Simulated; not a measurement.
Geometry relaxation, with input and output: Al6FeCo5 (part 1 of 2)

System: Al6FeCo5 (P1, 12 atoms in the cell).
Method: DFT PBE, scalar-relativistic, plane waves, PAW, no spin polarisation.

The structure was made by a generator, so it may or may not be a known phase. Figures and captions count atoms from 1; the log counts them from 0 in places.

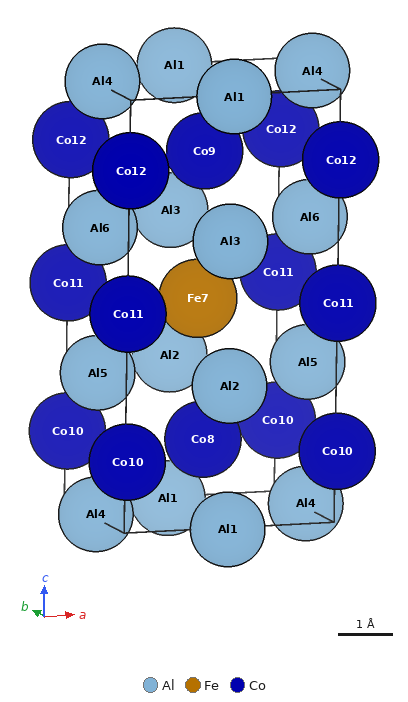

Figure 1. The structure as given in the input (spheres-only view of the cell of the calculation, seen slightly off an axis; atoms are numbered from 1 in the order of the input). An atom can appear more than once, as a periodic image.

Key numbers:

| quantity | value |
| --- | --- |
| outcome | converged |
| space group (tolerance 0.01 Å) | P1 (1) → P4/mmm (123) |
| electrons treated | 119 |
| free energy | −33343.0188 eV |
| Fermi energy | 14.246 eV |
| gap on the k-point mesh | none (metallic) |
| pressure | 0.04 GPa |
| final volume | 139.37 Å³ |
| largest force (length of the vector) at the end | 0.003 eV/Å |
| final cell | a = 4.036 Å, b = 4.036 Å, c = 8.554 Å, α = 90.03°, β = 89.99°, γ = 90.01° |
| hardware | 4 threads of AMD EPYC (Zen 3), 24 GiB of memory available, shared host |
| wall time | 95 s (CPU time 6.2 min) |
| peak memory | 1 GiB |

Remarks:

The run has no spin polarisation, so a magnetic state may lie lower.

Input:
```yaml
crystal:
  lattice:
    - [4.0667667816, -0.0391970247, 0.0276686347]
    - [-0.0391970247, 4.1311094347, -0.1099696378]
    - [0.0586351751, -0.2330468792, 8.2780292503]
  atoms:
    - { symbol: Al, position: [0.4951539459, 0.0061034673, -0.0043211788] }
    - { symbol: Al, position: [0.4966300018, 0.0166845454, 0.326337497] }
    - { symbol: Al, position: [0.4833775731, -0.0077547977, 0.6623218328] }
    - { symbol: Al, position: [0.0054467562, 0.4926948351, 0.007750703] }
    - { symbol: Al, position: [0.0097373834, 0.5124643425, 0.3332043278] }
    - { symbol: Al, position: [0.0050454874, 0.4941313436, 0.6701008305] }
    - { symbol: Fe, position: [0.4757071109, 0.4911098559, 0.4949091515] }
    - { symbol: Co, position: [0.5161714753, 0.5112954445, 0.1671802676] }
    - { symbol: Co, position: [0.5002333095, 0.5004737549, 0.8344996258] }
    - { symbol: Co, position: [0.008449311, 0.9954128847, 0.1640784905] }
    - { symbol: Co, position: [0.0020566188, 0.9980772542, 0.5061693163] }
    - { symbol: Co, position: [0.0019910267, -0.0106929305, 0.8377691361] }
basis:
  ecutwfc: 420
kpoints:
  mp_grid: { grid: [6, 6, 4] }
hamiltonian:
  xc: pbe
scf:
  occupations: { method: gaussian, width: 0.2 }
  lower_state_search: "off"
output:
  forces: true
  stress: true
  eigenvalues: true
relax:
  adjacent_minimum: "off"
  f_tol: 0.025
  max_steps: 60
  cell: { stress_tol: 0.25 }
```

Launch command:
```bash
dft run input.yaml --threads 4 --pin off --max-ram 8192MiB --backend cpu --events-out ev --progress --plain --runs-dir out
```

What the program printed:
```
Engine: dft, x86_64-unknown-linux-gnu
Pseudopotentials: kind: paw
Pseudopotential: Al, paw, valence charge 3, recommended cutoff 420 eV (normal), Al.paw
Pseudopotential: Fe, paw, valence charge 16, recommended cutoff 420 eV (normal), Fe.paw
Pseudopotential: Co, paw, valence charge 17, recommended cutoff 420 eV (normal), Co.paw
Functional definition: PBE
  parameter kappa = 0.804
  parameter beta = 0.06672455060314922
  exchange = pbe_x(kappa = kappa, mu = beta*pi^2/3)
  correlation = pbe_c(beta = beta)
Crystal: 12 atoms, lattice volume = 138.950 Å³
Basis set: ecut = 420 eV, 2715 PW (Γ), exchange–correlation on 60×60×120 points (8 copies of the dense FFT grid, shifted against one another)
Bands: 72, of which v1, the nominal top of the filled ones, is band 60 counted from 1 (59 counted from 0)
Symmetry: 1 space group operations
Space group: P1 (ITA 1), of the structure as read, at distance tolerance 5.2e-5 Å
k-points: 76 of 144 (time reversal used)
Non-local potential: Al, projectors of the file, l = 0: 2, l = 1: 2, l = 2: 1
Non-local potential: Fe, projectors of the file, l = 0: 3, l = 1: 2, l = 2: 3, l = 3: 1
Non-local potential: Co, projectors of the file, l = 0: 3, l = 1: 2, l = 2: 3, l = 3: 1
PAW form: soft (Blöchl's): semilocal exchange-correlation on the pseudo side does not see the compensation charge
PAW one-centre angular grid: Al, 110 points (default); XC on 64 Gauss nodes
PAW one-centre angular grid: Fe, 590 points (default); XC on 64 Gauss nodes
PAW one-centre angular grid: Co, 590 points (default); XC on 64 Gauss nodes
Initial density: superposition of atomic densities (neutral atoms: chi_scale 0, normalization atom), corrected by the library's trained network
Initial wavefunctions: pseudopotential atomic-orbital guess
Functional: x = pbe(κ = 0.804, μ = 0.2195149727645171), c = pbe(β = 0.06672455060314922)
SCF iter   1: F=—  HF=-33342.370476 eV  |F-HF|=—  |Δ(HF+E_count)|=         —  Δρ=1.88e-2  dr2=7.01e-1  ethr=1.77e-3  ⟨swp⟩=8.5  Hψ=22817  notcnv=0
preconditioner: auto → Kerker (q_TF=auto, 2.659 Å⁻¹)  [metal: Δε(μ)=0.045 eV  Ē_g=5.500 eV  σ=0.200 eV  W_gap=0.13  n_scr=42 (ndim 8)  ℏωp=26.5 eV  f_vac=0.000  D(μ)=3.58/eV (n_scr^D=22)]
SCF iter   2: F=—  HF=-33342.349104 eV  |F-HF|=—  |Δ(HF+E_count)|=   2.14e-2  Δρ=8.07e-3  dr2=2.01e-1  ethr=5.89e-4  ⟨swp⟩=1.0  Hψ=6308  notcnv=0
SCF iter   3: F=—  HF=-33342.339999 eV  |F-HF|=—  |Δ(HF+E_count)|=   9.11e-3  Δρ=1.57e-3  dr2=1.76e-2  ethr=1.69e-4  ⟨swp⟩=1.0  Hψ=5158  notcnv=0
SCF iter   4: F=—  HF=-33342.338958 eV  |F-HF|=—  |Δ(HF+E_count)|=   1.04e-3  Δρ=4.71e-4  dr2=1.98e-3  ethr=1.48e-5  ⟨swp⟩=1.0  Hψ=5158  notcnv=0
SCF iter   5: F=—  HF=-33342.338697 eV  |F-HF|=—  |Δ(HF+E_count)|=   2.61e-4  Δρ=4.22e-4  dr2=2.80e-4  ethr=1.67e-6  ⟨swp⟩=2.0  Hψ=7407  notcnv=0
SCF iter   6: F=—  HF=-33342.338668 eV  |F-HF|=—  |Δ(HF+E_count)|=   2.86e-5  Δρ=1.46e-4  dr2=3.56e-5  ethr=2.36e-7  ⟨swp⟩=2.0  Hψ=6841  notcnv=0
SCF iter   7: F=—  HF=-33342.338675 eV  |F-HF|=—  |Δ(HF+E_count)|=   7.21e-6  Δρ=3.26e-5  dr2=1.13e-6  ethr=2.99e-8  ⟨swp⟩=2.4  Hψ=8020  notcnv=0
SCF iter   8: F=—  HF=-33342.338675 eV  |F-HF|=—  |Δ(HF+E_count)|=   1.01e-7  Δρ=1.49e-5  dr2=3.64e-7  ethr=9.53e-10  ⟨swp⟩=2.0  Hψ=7442  notcnv=0
SCF iter   9: F=-33342.338675 eV  HF=-33342.338675 eV  |F-HF|=1.41e-8  |Δ(HF+E_count)|=   2.99e-8  Δρ=3.35e-6  dr2=1.56e-8  ethr=8.40e-11  ⟨swp⟩=8.8  Hψ=22381  notcnv=0
SCF 1 converged in 9 iterations: F = -33342.338675 eV  dr2 = 1.56e-8
  greatest PAW one-centre occupation: 1.000 electrons in one spin orbital (limit 2), on the Co atom at site 9 (counted from 0), in its partial waves of l = 1
relax step   1: F+E_penalty+E_count = -33342.33867509 eV  Δ(F+E_penalty+E_count) = +0.000e0 eV  max|allowed force component| = 1.485e0 eV/Å  Δτ_max = 0.0000 Å  P = +2.429 GPa  Ω = 138.950 Å³  (9 SCF iters, dr2 threshold 1.00e-7 eV, accepted)
Crystal: 12 atoms, lattice volume = 138.673 Å³
Initial density: handed on by an earlier stage of this run
Initial wavefunctions: those handed on with the density
iter 1 solved again at ethr=2.32e-4 eV; its pass at ethr=3.10e-3 eV (dr2=2.77e-1 eV) is discarded
SCF iter   1: F=—  HF=-33342.918265 eV  |F-HF|=—  |Δ(HF+E_count)|=         —  Δρ=1.38e-2  dr2=2.77e-1  ethr=2.32e-4  ⟨swp⟩=1.0  Hψ=28752  notcnv=0
preconditioner: auto → Kerker (q_TF=auto, 2.660 Å⁻¹)  [metal: Δε(μ)=0.068 eV  Ē_g=5.528 eV  σ=0.200 eV  W_gap=0.19  n_scr=42 (ndim 8)  ℏωp=26.6 eV  f_vac=0.000  D(μ)=2.87/eV (n_scr^D=16)]
SCF iter   2: F=—  HF=-33342.899540 eV  |F-HF|=—  |Δ(HF+E_count)|=   1.87e-2  Δρ=7.21e-3  dr2=1.15e-1  ethr=2.32e-4  ⟨swp⟩=1.0  Hψ=5472  notcnv=0
SCF iter   3: F=—  HF=-33342.885990 eV  |F-HF|=—  |Δ(HF+E_count)|=   1.36e-2  Δρ=1.21e-3  dr2=8.48e-3  ethr=9.70e-5  ⟨swp⟩=1.2  Hψ=5530  notcnv=0
SCF iter   4: F=—  HF=-33342.885400 eV  |F-HF|=—  |Δ(HF+E_count)|=   5.90e-4  Δρ=6.33e-4  dr2=6.97e-4  ethr=7.12e-6  ⟨swp⟩=2.0  Hψ=6969  notcnv=0
SCF iter   5: F=—  HF=-33342.885470 eV  |F-HF|=—  |Δ(HF+E_count)|=   6.96e-5  Δρ=4.05e-4  dr2=3.16e-4  ethr=5.86e-7  ⟨swp⟩=2.0  Hψ=7238  notcnv=0
SCF iter   6: F=—  HF=-33342.885449 eV  |F-HF|=—  |Δ(HF+E_count)|=   2.04e-5  Δρ=1.21e-4  dr2=5.51e-5  ethr=2.65e-7  ⟨swp⟩=1.0  Hψ=5472  notcnv=0
SCF iter   7: F=—  HF=-33342.885445 eV  |F-HF|=—  |Δ(HF+E_count)|=   4.34e-6  Δρ=7.22e-5  dr2=5.21e-6  ethr=4.63e-8  ⟨swp⟩=2.1  Hψ=7733  notcnv=0
SCF iter   8: F=-33342.885444 eV  HF=-33342.885444 eV  |F-HF|=1.45e-7  |Δ(HF+E_count)|=   9.67e-7  Δρ=1.24e-5  dr2=2.05e-7  ethr=1.01e-9  ⟨swp⟩=8.4  Hψ=26699  notcnv=0
SCF 2 converged in 8 iterations: F = -33342.885444 eV  dr2 = 2.05e-7
relax step   2: F+E_penalty+E_count = -33342.88544375 eV  Δ(F+E_penalty+E_count) = -5.468e-1 eV  max|allowed force component| = 7.124e-1 eV/Å  Δτ_max = 0.0636 Å  P = +1.287 GPa  Ω = 138.673 Å³  energy of the carried Pulay correction = +1.856e-4 eV  (8 SCF iters, dr2 threshold 1.20e-6 eV, accepted)
Crystal: 12 atoms, lattice volume = 139.826 Å³
Basis set: ecut = 420 eV, 2747 PW (Γ), exchange–correlation on 60×60×120 points (8 copies of the dense FFT grid, shifted against one another)
iter 1 solved again at ethr=7.48e-5 eV; its pass at ethr=3.10e-3 eV (dr2=8.90e-2 eV) is discarded
SCF iter   1: F=—  HF=-33343.030610 eV  |F-HF|=—  |Δ(HF+E_count)|=         —  Δρ=9.71e-3  dr2=9.04e-2  ethr=7.48e-5  ⟨swp⟩=2.0  Hψ=24189  notcnv=0
preconditioner: auto → Kerker (q_TF=auto, 2.656 Å⁻¹)  [metal: Δε(μ)=0.016 eV  Ē_g=5.485 eV  σ=0.200 eV  W_gap=0.05  n_scr=46 (ndim 8)  ℏωp=26.5 eV  f_vac=0.000  D(μ)=2.98/eV (n_scr^D=16)]
SCF iter   2: F=—  HF=-33343.021262 eV  |F-HF|=—  |Δ(HF+E_count)|=   9.35e-3  Δρ=5.31e-3  dr2=3.67e-2  ethr=7.48e-5  ⟨swp⟩=1.0  Hψ=5472  notcnv=0
SCF iter   3: F=—  HF=-33343.013889 eV  |F-HF|=—  |Δ(HF+E_count)|=   7.37e-3  Δρ=8.71e-4  dr2=1.58e-3  ethr=3.09e-5  ⟨swp⟩=2.2  Hψ=8044  notcnv=0
SCF iter   4: F=—  HF=-33343.013615 eV  |F-HF|=—  |Δ(HF+E_count)|=   2.74e-4  Δρ=4.22e-4  dr2=2.27e-4  ethr=1.32e-6  ⟨swp⟩=2.0  Hψ=8390  notcnv=0
SCF iter   5: F=—  HF=-33343.013801 eV  |F-HF|=—  |Δ(HF+E_count)|=   1.86e-4  Δρ=1.11e-4  dr2=2.99e-5  ethr=1.91e-7  ⟨swp⟩=2.6  Hψ=9370  notcnv=0
SCF iter   6: F=—  HF=-33343.013798 eV  |F-HF|=—  |Δ(HF+E_count)|=   2.91e-6  Δρ=6.61e-5  dr2=1.51e-5  ethr=2.51e-8  ⟨swp⟩=2.1  Hψ=9560  notcnv=0
SCF iter   7: F=—  HF=-33343.013797 eV  |F-HF|=—  |Δ(HF+E_count)|=   7.63e-7  Δρ=2.78e-5  dr2=3.03e-6  ethr=1.27e-8  ⟨swp⟩=1.0  Hψ=5472  notcnv=0
SCF iter   8: F=-33343.013797 eV  HF=-33343.013797 eV  |F-HF|=2.33e-7  |Δ(HF+E_count)|=   2.80e-7  Δρ=1.00e-5  dr2=2.16e-7  ethr=1.01e-9  ⟨swp⟩=7.5  Hψ=25295  notcnv=0
SCF 3 converged in 8 iterations: F = -33343.013797 eV  dr2 = 2.16e-7
relax step   3: F+E_penalty+E_count = -33343.01379664 eV  Δ(F+E_penalty+E_count) = -1.284e-1 eV  max|allowed force component| = 4.236e-2 eV/Å  Δτ_max = 0.0536 Å  P = -0.613 GPa  Ω = 139.826 Å³  energy of the carried Pulay correction = -5.842e-4 eV  (8 SCF iters, dr2 threshold 1.20e-6 eV, accepted)
Crystal: 12 atoms, lattice volume = 139.370 Å³
Basis set: ecut = 420 eV, 2733 PW (Γ), exchange–correlation on 60×60×120 points (8 copies of the dense FFT grid, shifted against one another)
iter 1 solved again at ethr=6.17e-7 eV; its pass at ethr=3.10e-3 eV (dr2=7.34e-4 eV) is discarded
SCF iter   1: F=—  HF=-33343.015289 eV  |F-HF|=—  |Δ(HF+E_count)|=         —  Δρ=7.95e-4  dr2=7.43e-4  ethr=6.17e-7  ⟨swp⟩=3.0  Hψ=22908  notcnv=0
preconditioner: auto → Kerker (q_TF=auto, 2.657 Å⁻¹)  [metal: Δε(μ)=0.027 eV  Ē_g=5.503 eV  σ=0.200 eV  W_gap=0.08  n_scr=46 (ndim 8)  ℏωp=26.5 eV  f_vac=0.000  D(μ)=3.08/eV (n_scr^D=16)]
SCF iter   2: F=—  HF=-33343.015426 eV  |F-HF|=—  |Δ(HF+E_count)|=   1.37e-4  Δρ=3.13e-4  dr2=1.84e-4  ethr=6.17e-7  ⟨swp⟩=1.0  Hψ=5472  notcnv=0
SCF iter   3: F=—  HF=-33343.015407 eV  |F-HF|=—  |Δ(HF+E_count)|=   1.89e-5  Δρ=9.37e-5  dr2=3.03e-5  ethr=1.55e-7  ⟨swp⟩=2.4  Hψ=7367  notcnv=0
SCF iter   4: F=—  HF=-33343.015404 eV  |F-HF|=—  |Δ(HF+E_count)|=   3.17e-6  Δρ=1.98e-5  dr2=2.23e-6  ethr=2.54e-8  ⟨swp⟩=1.3  Hψ=5981  notcnv=0
iter 5 did not close the SCF: its close was put off for the readings that it lacked (scf_convergence_deferred on its scf_iter line)
SCF iter   5: F=-33343.015403 eV  HF=-33343.015404 eV  |F-HF|=3.52e-7  |Δ(HF+E_count)|=   2.60e-7  Δρ=1.01e-5  dr2=3.91e-7  ethr=1.87e-9  ⟨swp⟩=2.1  Hψ=7840  notcnv=0
SCF iter   6: F=-33343.015403 eV  HF=-33343.015404 eV  |F-HF|=1.80e-7  |Δ(HF+E_count)|=   1.95e-8  Δρ=1.07e-5  dr2=1.85e-7  ethr=3.28e-10  ⟨swp⟩=4.1  Hψ=21745  notcnv=0
SCF 4 converged in 6 iterations: F = -33343.015403 eV  dr2 = 1.85e-7
relax step   4: F+E_penalty+E_count = -33343.01540341 eV  Δ(F+E_penalty+E_count) = -1.607e-3 eV  max|allowed force component| = 3.156e-3 eV/Å  Δτ_max = 0.0034 Å  P = -0.027 GPa  Ω = 139.370 Å³  energy of the carried Pulay correction = -2.808e-4 eV  (6 SCF iters, dr2 threshold 1.20e-6 eV, accepted)
Basis set: ecut = 420 eV, 2733 PW (Γ), exchange–correlation on 54×54×120 points (8 copies of the dense FFT grid, shifted against one another)
Initial wavefunctions: pseudopotential atomic-orbital guess (no wavefunctions were taken with the density)
iter 1 solved again at ethr=1.84e-6 eV; its pass at ethr=3.10e-3 eV (dr2=2.19e-3 eV) is discarded
SCF iter   1: F=—  HF=-33343.017121 eV  |F-HF|=—  |Δ(HF+E_count)|=         —  Δρ=8.74e-4  dr2=3.08e-5  ethr=1.84e-6  ⟨swp⟩=2.7  Hψ=33047  notcnv=0
preconditioner: auto → Kerker (q_TF=auto, 2.657 Å⁻¹)  [metal: Δε(μ)=0.028 eV  Ē_g=5.503 eV  σ=0.200 eV  W_gap=0.08  n_scr=46 (ndim 8)  ℏωp=26.5 eV  f_vac=0.000  D(μ)=3.07/eV (n_scr^D=16)]
SCF iter   2: F=—  HF=-33343.018403 eV  |F-HF|=—  |Δ(HF+E_count)|=   1.28e-3  Δρ=4.52e-4  dr2=1.38e-5  ethr=2.59e-8  ⟨swp⟩=2.3  Hψ=8555  notcnv=0
SCF iter   3: F=—  HF=-33343.018826 eV  |F-HF|=—  |Δ(HF+E_count)|=   4.22e-4  Δρ=4.47e-5  dr2=1.22e-6  ethr=1.16e-8  ⟨swp⟩=2.4  Hψ=8708  notcnv=0
SCF iter   4: F=—  HF=-33343.018830 eV  |F-HF|=—  |Δ(HF+E_count)|=   4.20e-6  Δρ=1.05e-5  dr2=4.31e-8  ethr=1.03e-9  ⟨swp⟩=2.0  Hψ=7260  notcnv=0
SCF iter   5: F=—  HF=-33343.018830 eV  |F-HF|=—  |Δ(HF+E_count)|=   1.01e-7  Δρ=4.84e-6  dr2=1.64e-8  ethr=3.63e-11  ⟨swp⟩=2.0  Hψ=10018  notcnv=0
SCF iter   6: F=-33343.018830 eV  HF=-33343.018830 eV  |F-HF|=1.31e-9  |Δ(HF+E_count)|=   2.55e-8  Δρ=8.21e-7  dr2=1.37e-9  ethr=2.52e-12  ⟨swp⟩=4.2  Hψ=19868  notcnv=0
SCF 5 converged in 6 iterations: F = -33343.018830 eV  dr2 = 1.37e-9
  greatest PAW one-centre occupation: 1.000 electrons in one spin orbital (limit 2), on the Co atom at site 11 (counted from 0), in its partial waves of l = 1
relax step   5: F+E_penalty+E_count = -33343.01883005 eV  Δ(F+E_penalty+E_count) = -3.427e-3 eV  max|allowed force component| = 3.253e-3 eV/Å  Δτ_max = 0.0000 Å  P = +0.037 GPa  Ω = 139.370 Å³  stress off target by 1.63e-1 GPa  SCF on the basis re-selected at this cell (its energy is not comparable with the rows above)  (6 SCF iters)
```

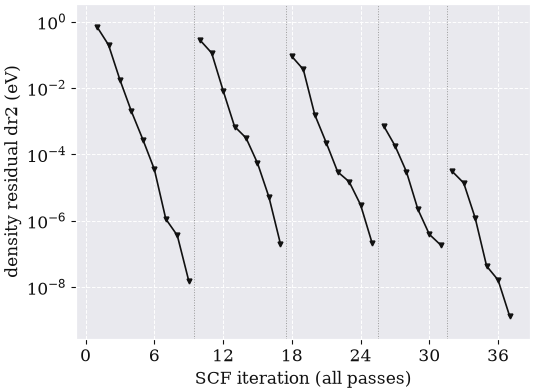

Figure 2. Convergence of the self-consistent field: density residual dr2 against the SCF iteration. The dotted lines part the SCF passes of the relaxation: geometry steps, rejected trials and re-solves on a re-selected basis. The 5 passes take 6 to 9 iterations each, 37 in all.

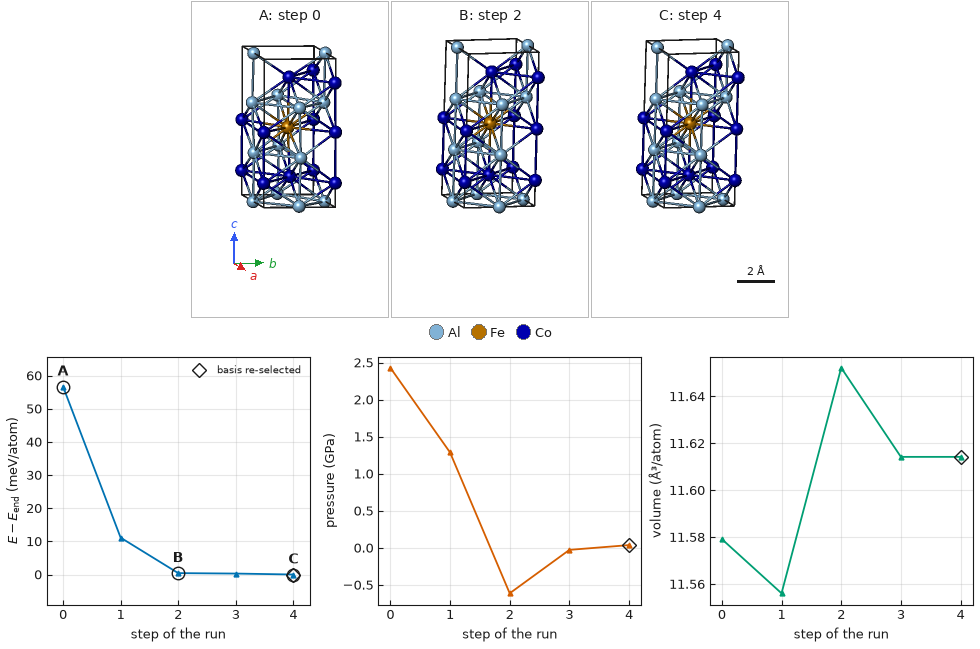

Figure 3. Frames of the relaxation (ball-and-stick view of the cell of the calculation, seen slightly off an axis) above the curves, on which the letters mark them (the first geometry is step 0 here and step 1 in the log).
